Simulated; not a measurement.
# NiO2 monolayer (1T): phonons and vibrational spectra

The cell of NiO2 monolayer (1T) is at rest. What are its phonons? After the zone centre comes a 6×6×1 q mesh on a 12×12×1 k mesh.

Program: an electronic-structure code. Level of theory: DFT PBEsol, scalar-relativistic, plane waves, PAW; PAW set soft_1. Results are calculated unless marked as measured.

## 1. The structure

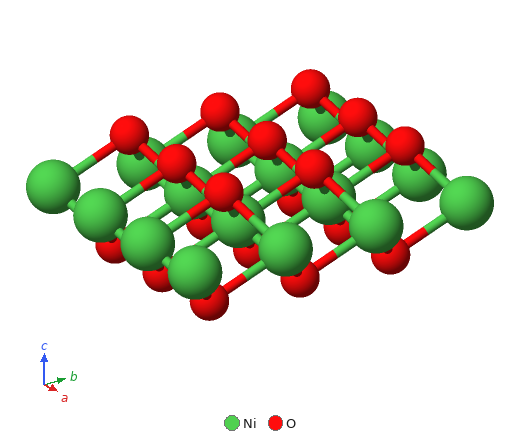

Start, viewed slightly off an axis; nickel green, oxygen red. 3×3×1 cells are drawn. Some periodic images of atoms are drawn too.

The cell holds 3 atoms: 1 Ni and 2 O. Cell: a = 2.784 Å, b = 2.784 Å, c = 28.308 Å, α = 90.0°, β = 90.0°, γ = 120.0°. It derives from NiO2. Vacuum lies along c.

## 2. Zone-centre response

The cell comes from relaxations at this level that are not shown. The zone centre comes first: it holds the modes that light can see, as far as symmetry allows. The response to a homogeneous field gives the Born charges and the dielectric tensor, and its change with displacement the Raman tensors.

input.yaml reads:

```yaml
crystal:
  lattice:
    - [2.783506459, 0.0, 0.0]
    - [-1.3917532295, 2.4105873051, 0.0]
    - [0.0, 0.0, 28.308]
  atoms:
    - { symbol: Ni, position: [0.0, 0.0, 0.3532570298] }
    - { symbol: O, position: [0.3333333333, 0.6666666667, 0.3862285561] }
    - { symbol: O, position: [0.6666666667, 0.3333333333, 0.3202855036] }
  periodic: [true, true, false]
kpoints:
  mp_grid: { grid: [12, 12, 1] }
hamiltonian:
  xc: pbesol
  pseudopotentials: { kind: paw, paw: { folder: soft_1 }, xc_functional: pbe }
scf:
  occupations: { method: fixed }
output:
  eigenvalues: true
phonons:
  method: dfpt
  dielectric: true
  raman: true
```

Launch:

```
dft run input.yaml --threads 8 --pin off --max-ram 16384MiB --backend cpu --events-out ev --progress --plain --runs-dir out
```

Numbers of over 12 decimals in the logs are rounded to 6 here.

Output:

```text
Warning: phonons.dielectric: true without phonons.rigid_motions: the static dielectric tensor ε⁰ will be withheld (ε∞, Z* and the rows of modes are given); for a crystal or a slab, whose only rigid motions are the translations, set phonons.rigid_motions: translations
Warning: crystal.symmetry: narrowed to the stabiliser of the run's FFT grids — unitary ops 12 → 6. A phonons.method: dfpt run fills in the rows of the dynamical matrix that it does not solve by its symmetry operations, which is exact only for operations that map its FFT grids onto themselves: filled in by any other, the frequencies could depend on the order in which like atoms are typed, or, by more than the grids' own error, on where the crystal sits among the grids' points. Excluded: 6 operations. The run can therefore solve more perturbations, solve them on more k-points, or both, and cost more. [rest of the remark cut]
Engine: dft, aarch64-unknown-linux-gnu
Pseudopotentials: kind: paw
Pseudopotential: Ni, paw, valence charge 18, recommended cutoff 420 eV (normal), soft_1/Ni.paw
Pseudopotential: O, paw, valence charge 6, recommended cutoff 420 eV (normal), soft_1/O.paw
Functional definition: PBEsol
  exchange = pbesol_x
  correlation = pbesol_c
Crystal: 3 atoms, lattice volume = 189.943 Å³
Basis set: ecut = 420 eV, 3755 PW (Γ), exchange–correlation on 40×40×384 points (8 copies of the dense FFT grid, shifted against one another)
Bands: 19, of which v1, the nominal top of the filled ones, is band 15 counted from 1 (14 counted from 0)
Symmetry: 12 space group operations
k-points: 43 of 144 (irreducible under 2 space group operations, time reversal used)
Non-local potential: Ni, projectors of the file, l = 0: 3, l = 1: 2, l = 2: 3, l = 3: 1
Non-local potential: O, projectors of the file, l = 0: 2, l = 1: 2, l = 2: 1
PAW form: soft (Blöchl's): semilocal exchange-correlation on the pseudo side does not see the compensation charge
PAW frozen core: Ni, regenerated for the run's functional, and the local potential with it (the file was generated under x = pbe(κ = 0.804, μ = 0.219515), c = pbe(β = 0.066725))
PAW frozen core: O, regenerated for the run's functional, and the local potential with it (the file was generated under x = pbe(κ = 0.804, μ = 0.219515), c = pbe(β = 0.066725))
PAW one-centre angular grid: Ni, 590 points (default); XC on 64 Gauss nodes
PAW one-centre angular grid: O, 110 points (default); XC on 64 Gauss nodes
Initial density: superposition of atomic densities (neutral atoms: chi_scale 0, normalization atom)
Initial wavefunctions: pseudopotential atomic-orbital guess
Functional: x = pbesol(κ = 0.804, μ = 0.123457), c = pbesol(β = 0.046)
SCF iter   1: F=—  HF=-6925.277097 eV  |F-HF|=—  |Δ(HF+E_count)|=         —  Δρ=8.93e-2  dr2=1.06e1  ethr=3.10e-3  ⟨swp⟩=6.4  Hψ=4286  notcnv=0  defer=86
preconditioner: auto → Resta (q_TF=auto, 2.006 Å⁻¹)  ε∞=2.0  [insulator: Δε(μ)=1.416 eV  Ē_g=12.635 eV  n_scr=18 (ndim 8)  ℏωp=12.6 eV  f_vac=0.822  ε∞_Penn≈2.0  vacuum switching on, ρ_ref=1.2e-2 e/Å³]
SCF iter   2: F=—  HF=-6930.239531 eV  |F-HF|=—  |Δ(HF+E_count)|=    4.96e0  Δρ=1.89e-1  dr2=4.79e1  ethr=3.10e-3  ⟨swp⟩=5.3  Hψ=2888  notcnv=0  defer=86  recentre
SCF iter   3: F=—  HF=-6924.003266 eV  |F-HF|=—  |Δ(HF+E_count)|=    6.24e0  Δρ=3.13e-2  dr2=1.01e0  ethr=3.10e-3  ⟨swp⟩=4.9  Hψ=2612  notcnv=0  defer=86
SCF iter   4: F=—  HF=-6923.841424 eV  |F-HF|=—  |Δ(HF+E_count)|=   1.62e-1  Δρ=5.72e-3  dr2=2.46e-2  ethr=3.10e-3  ⟨swp⟩=2.5  Hψ=1396  notcnv=0  defer=86
SCF iter   5: F=—  HF=-6923.842126 eV  |F-HF|=—  |Δ(HF+E_count)|=   7.02e-4  Δρ=2.80e-3  dr2=9.86e-3  ethr=8.19e-5  ⟨swp⟩=3.1  Hψ=2033  notcnv=0  defer=86
SCF iter   6: F=—  HF=-6923.841602 eV  |F-HF|=—  |Δ(HF+E_count)|=   5.24e-4  Δρ=5.74e-4  dr2=4.52e-4  ethr=3.29e-5  ⟨swp⟩=3.1  Hψ=1446  notcnv=0  defer=86
SCF iter   7: F=—  HF=-6923.841694 eV  |F-HF|=—  |Δ(HF+E_count)|=   9.15e-5  Δρ=1.77e-4  dr2=3.17e-5  ethr=1.51e-6  ⟨swp⟩=3.3  Hψ=1779  notcnv=0  defer=86
SCF iter   8: F=—  HF=-6923.841721 eV  |F-HF|=—  |Δ(HF+E_count)|=   2.72e-5  Δρ=5.43e-5  dr2=4.06e-6  ethr=1.06e-7  ⟨swp⟩=3.1  Hψ=1643  notcnv=0  defer=86
SCF iter   9: F=—  HF=-6923.841724 eV  |F-HF|=—  |Δ(HF+E_count)|=   2.86e-6  Δρ=3.29e-5  dr2=1.48e-6  ethr=1.35e-8  ⟨swp⟩=2.0  Hψ=1254  notcnv=0  defer=86
SCF iter  10: F=—  HF=-6923.841797 eV  |F-HF|=—  |Δ(HF+E_count)|=   7.32e-5  Δρ=2.96e-6  dr2=9.35e-9  ethr=4.93e-9  ⟨swp⟩=2.3  Hψ=1319  notcnv=0  defer=86
[...]
SCF iter  12: F=—  HF=-6923.841797 eV  |F-HF|=—  |Δ(HF+E_count)|=  2.41e-10  Δρ=2.67e-7  dr2=1.05e-10  ethr=3.43e-12  ⟨swp⟩=2.8  Hψ=1506  notcnv=0  defer=86
SCF iter  13: F=-6923.841797 eV  HF=-6923.841797 eV  |F-HF|=4.64e-11  |Δ(HF+E_count)|=  4.91e-11  Δρ=7.91e-8  dr2=7.94e-12  ethr=1.00e-12  ⟨swp⟩=21.0  Hψ=7837  notcnv=0
SCF 1 converged in 13 iterations: F = -6923.841797 eV  dr2 = 7.94e-12
  greatest PAW one-centre occupation: 1.000 electrons in one spin orbital (limit 2), on the Ni atom at site 0 (counted from 0), in its partial waves of l = 0
DFPT response loops at Γ: preconditioner auto → none (the input reference at scf.mixing.eps_inf says where Resta's filter doesn't serve); β = 0.50; Broyden in place of MSR1
── the response to a field inside a basis, on 18×18×2 k-points: an SCF that follows is theirs, and a resumed run solves both again ──
Bands: 16, of which v1, the nominal top of the filled ones, is band 15 counted from 1 (14 counted from 0)
k-points: 171 of 648 (irreducible under 2 space group operations, time reversal used)
Initial density: handed on by an earlier stage of this run
Initial wavefunctions: pseudopotential atomic-orbital guess (no wavefunctions were taken with the density)
Eigensolver: Dense (171 Hₖ)
SCF iter   1: F=—  HF=-6923.834210 eV  |F-HF|=—  |Δ(HF+E_count)|=         —  Δρ=1.92e-4  dr2=1.77e-5  ethr=1.00e-1
preconditioner: auto → Resta (q_TF=auto, 2.006 Å⁻¹)  ε∞=4.0  [insulator: Δε(μ)=1.296 eV  Ē_g=7.320 eV  n_scr=18 (ndim 8)  ℏωp=12.6 eV  f_vac=0.832  ε∞_Penn≈4.0  vacuum switching on, ρ_ref=3.9e-3 e/Å³]
SCF iter   2: F=—  HF=-6923.834216 eV  |F-HF|=—  |Δ(HF+E_count)|=   6.19e-6  Δρ=2.30e-4  dr2=5.91e-5  ethr=5.91e-8
SCF iter   3: F=—  HF=-6923.834248 eV  |F-HF|=—  |Δ(HF+E_count)|=   3.21e-5  Δρ=4.74e-4  dr2=3.02e-4  ethr=5.91e-8  recentre
SCF iter   4: F=—  HF=-6923.834213 eV  |F-HF|=—  |Δ(HF+E_count)|=   3.51e-5  Δρ=1.07e-5  dr2=1.99e-7  ethr=5.91e-8
SCF iter   5: F=—  HF=-6923.834213 eV  |F-HF|=—  |Δ(HF+E_count)|=   5.12e-8  Δρ=8.77e-6  dr2=1.25e-7  ethr=6.65e-10
SCF iter   6: F=—  HF=-6923.834213 eV  |F-HF|=—  |Δ(HF+E_count)|=   2.85e-9  Δρ=1.70e-6  dr2=3.73e-9  ethr=4.18e-10
SCF iter   7: F=—  HF=-6923.834213 eV  |F-HF|=—  |Δ(HF+E_count)|=   5.08e-9  Δρ=2.60e-7  dr2=2.08e-10  ethr=1.24e-11
SCF iter   8: F=-6923.834213 eV  HF=-6923.834213 eV  |F-HF|=5.18e-11  |Δ(HF+E_count)|=   1.20e-9  Δρ=2.01e-7  dr2=6.23e-11  ethr=1.00e-12
SCF 1 converged in 8 iterations: F = -6923.834213 eV  dr2 = 6.23e-11
DFPT response loops at Γ: mixed as the last ones told, above
DFPT response loops at Γ: mixed as the last ones told, above
SCF converged after 13 iterations
Free energy (F): -6923.841797 eV
Harris-Foulkes:  -6923.841797 eV  (|F-HF|=4.64e-11)
Internal energy: -6923.841797 eV  (E = F + TS)
E sigma→0 (E₀):  -6923.841797 eV
Fermi energy:    -8.053326 eV
--- Per-component energies (eV) ---
  E_band       = -960.227518
  E_kinetic    = 668.380149
  E_local      = -79666.090907  (includes V_loc(G=0)·N_el)
  E_nonlocal   = -14.199734
  E_hartree    = 39519.090676
  E_xc         = -252.409617
  E_vxc        = -325.219562  (∫ρ·V_xc dr)
  E_paw        = -1923.521477  (= ΣΔE_a)
  E_vpaw       = -661.280637  (= ΣTr[D̂ρ^β])
  E_aug_tail   = 0.002203  (compensation charges beyond the density's cutoff)
  E_ewald      = 34744.639044
  E_core_change = 0.267865  (= ΣΔE_core)
  E_smearing   = -0.000000  (= −TS)
  E_closure    = -0.000000  (closes the sum)
  Σ components = -6923.841797   (vs F -6923.841797, Δ=0.00e0)
--- Band table (eV; the first three rows and the last of 43) ---
  k-point 0: bands = [... 11 lower, -9.3853, -9.0460, -9.0460, -8.1248, -5.5946, -5.5946, -0.6929, -0.2641]
  k-point 1: bands = [... 11 lower, -9.2445, -9.1409, -8.8936, -8.0646, -5.8370, -5.6515, -0.4655, -0.0923]
  k-point 2: bands = [... 11 lower, -9.3367, -8.8412, -8.7102, -8.0736, -6.3868, -5.7686, 0.1526, 0.4146]
  k-point 42: bands = [... 11 lower, -10.1451, -9.4873, -9.0527, -8.3576, -6.3991, -6.3248, 4.0787, 4.1435]
--- Phonons (Γ-DFPT): 6 representative perturbations + reference, on 43 of 144 k-points (Σ response iterations 32) ---
  ASR residual: 1.496e-4 → 0.000e0 eV/Å²; symmetrization residual: 3.635e-6 eV/Å²
  The last average, over the group as it would stand without the narrowing to the FFT grids, took up to 9.902e-7 eV/Å² of the zone centre's force constants
  ASR residual per site (eV/Å²): 1.50e-4 8.30e-6 4.72e-6
  Γ frequencies (cm⁻¹): 0.00 0.00 0.00 496.66 496.66 571.47 578.94 578.94 659.35
  ε∞ (high-frequency dielectric tensor):
        3.187464    -0.000000     0.000000
       -0.000000     3.187464     0.000000
        0.000000     0.000000     1.107265
  α∞ (the layer's polarisability for a field applied outside it; Å, Gaussian; ε∞ is over the cell's 28.308 Å):
        4.927654    -0.000000     0.000000
       -0.000000     4.927654     0.000000
        0.000000     0.000000     0.241634
  ε⁰ (static dielectric tensor): not given — the deck does not say what the cell's rigid motions are, and on a molecule in a box or a wire the rigid rotations would enter the sum over the modes at Γ. For a crystal or a slab, whose only rigid motions are the translations, set phonons.rigid_motions: translations.
  Born effective charges Z* (e; rows j = field, columns β = displacement):
    site 0:
         3.68580    0.00000    0.00000
         0.00000    3.68580    0.00000
         0.00000    0.00000    0.19038
    site 1:
        -1.84290   -0.00000    0.00000
        -0.00000   -1.84290   -0.00000
        -0.00000   -0.00000   -0.09519
    site 2:
        -1.84290   -0.00000   -0.00000
        -0.00000   -1.84290   -0.00000
        -0.00000   -0.00000   -0.09519
  Z* charge neutrality: 9.392e-4 e pre-enforcement
  solved inside a basis spanned on kpoints, on 18×18×2 k-points: ε∞ is read to err by 9.2e-3, Z* by 2.2e-2 e (field_mesh: kpoints solves on kpoints); Z* is corrected for what the basis lacks
  Raman tensors (in the event stream and the table raman_tensors.tsv): an entry may err by 1.1e-1 Å², one of the second-order susceptibility by 1.8e-19 pm/V (basis, points and sum rule); their sum over the sites missed zero by 8.882e-16 Å² ahead of its enforcement
  optical modes at Γ without the LO–TO term, one row a degenerate level:
      ω (cm⁻¹)  modes    IR ((D/Å)²/amu)  static Raman (Å⁴/amu)  depolarisation
        496.66      2             0.0000               330.3784           0.750
        571.47      1             0.0000               103.0898           0.099
        578.94      2            30.2698                 0.0000               —
        659.35      1             0.0404                 0.0000               —
```

Wall time 3 min (8 threads of Arm Neoverse V2, shared host); peak memory 2.9 GiB.

Reading the cycles: dr2 is the Hartree energy of the density residual (eV), the measure of convergence; HF is the Harris–Foulkes estimate of the energy, which meets the free energy F at convergence.

This run has no spin polarisation, although Ni can carry a moment.

This step gave:

```yaml
gap_on_the_k_mesh: 1.303 eV
sum_rule_residual_before_enforcement: 1.50e-4 eV/Å²
miss_of_the_charge_sum_rule: 9.39e-4 e
estimated_error_of_the_dielectric_tensor: 0.009178
estimated_error_of_the_born_charges: 0.02188 e
point_group: -3m
area_per_atom: 2.237 Å²
highest_optical_mode_at_the_zone_centre_no_lo_to_term: 659.4 cm⁻¹
lowest_optical_zone_centre_mode: 496.7 cm⁻¹
largest_born_charge_third_of_the_trace: 2.521 e
```

Without the LO-TO term. Patterns of degenerate modes are one choice out of their space. The modes at Γ (shares of kinetic energy by element, %):

| mode | frequency (cm⁻¹) | symmetry | Ni % | O % |
| --- | --- | --- | --- | --- |
| 1 | 0.0 | acoustic | 65 | 35 |
| 2 | 0.0 | acoustic | 65 | 35 |
| 3 | 0.0 | acoustic | 65 | 35 |
| 4 | 496.7 | Eg | 0 | 100 |
| 5 | 496.7 | Eg | 0 | 100 |
| 6 | 571.5 | A1g | 0 | 100 |
| 7 | 578.9 | Eu | 35 | 65 |
| 8 | 578.9 | Eu | 35 | 65 |
| 9 | 659.4 | A2u | 35 | 65 |

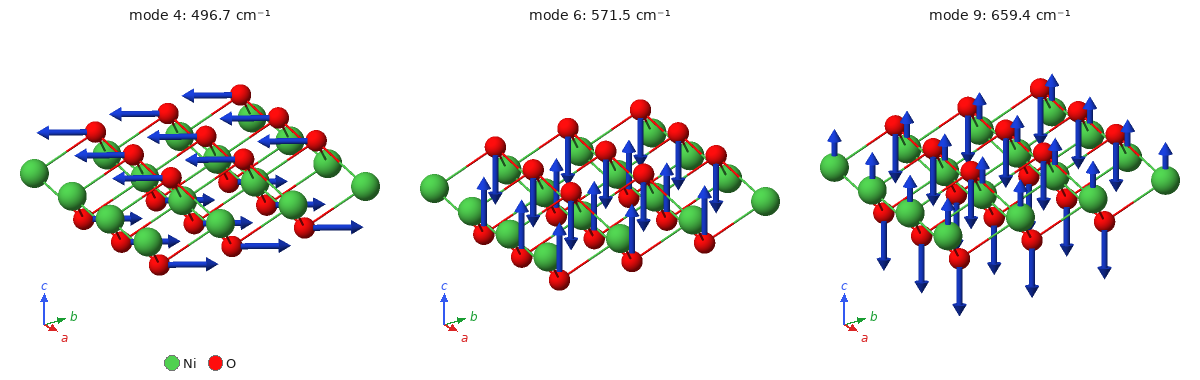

Displacement patterns of modes 4, 6 and 9 at Γ; arrows are exaggerated. 3×3×1 cells are drawn. Some periodic images of atoms are drawn too.

High-frequency dielectric tensor, averaged over the cell of height 28.3 Å or as lengthened by the program, vacuum included. Tensor:

|  | x | y | z |
| --- | --- | --- | --- |
| x | 3.188 | 0 | 0 |
| y | 0 | 3.188 | 0 |
| z | 0 | 0 | 1.107 |

Born charge (rows field, columns displacement) (e), principal values of the symmetric part by kind of site:

| atom | atoms with these values | low | middle | high | mean |
| --- | --- | --- | --- | --- | --- |
| Ni1 | 1 | 0.19 | 3.69 | 3.69 | 2.52 |
| O2 | 2 | -1.84 | -1.84 | -0.10 | -1.26 |

In full for O2:

```
-1.84  0.00  0.00
 0.00 -1.84  0.00
 0.00  0.00 -0.10
```

Transverse modes. Lines of the infrared spectrum (strongest = 100):

| position (cm⁻¹) | label | relative intensity |
| --- | --- | --- |
| 497 | Eg | 0.0 |
| 572 | A1g | 0.0 |
| 579 | Eu | 100 |
| 659 | A2u | 0.1 |

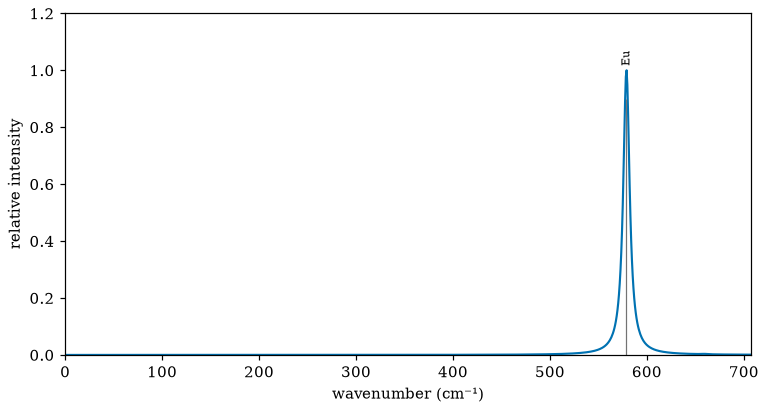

The infrared spectrum, broadened with Lorentzians of width 8 cm⁻¹; bars mark the lines.

Activity x (w_L - w)^4 (n + 1)/w, 532 nm, 300 K; the tensors are static ones, while 532 nm light lies above the computed direct gap, where resonance would change the heights. Raman lines, with heights relative to the strongest:

| position (cm⁻¹) | label | relative intensity |
| --- | --- | --- |
| 497 | Eg | 100 |
| 572 | A1g | 26 |
| 579 | Eu | 0.0 |
| 659 | A2u | 0.0 |

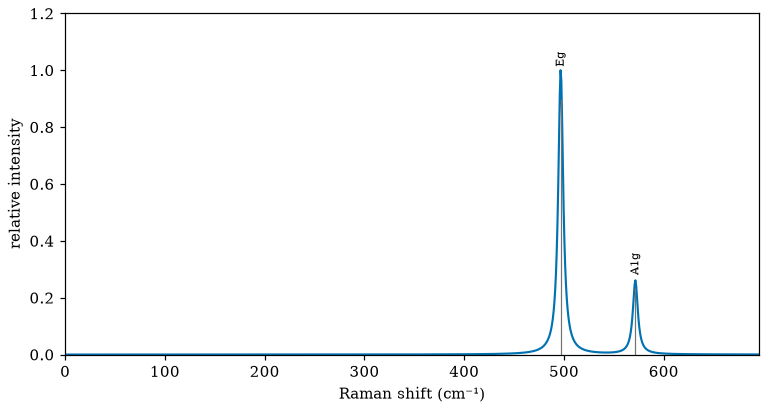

The Raman spectrum, broadened with Lorentzians of width 6 cm⁻¹; bars mark the lines.

Before it was imposed, the acoustic sum rule was missed by 1.5e-4 eV/Å² and the charge sum rule by 9.4e-4 e. Small misses are needed for a sound result but don't prove that mesh and cutoff are converged. The lowest optical mode is real, 497 cm⁻¹.

[end of part 1 of 2]

[Logs are printed without paths, hosts, clocks, repeated set-up lines and the standing remarks that a program may print on its own settings, such as how far it seeks lower states.]

[Hosts, paths, dates, database ids (printed as entryN), source tags and the programs' standing remarks are cut or masked in the printed files.]
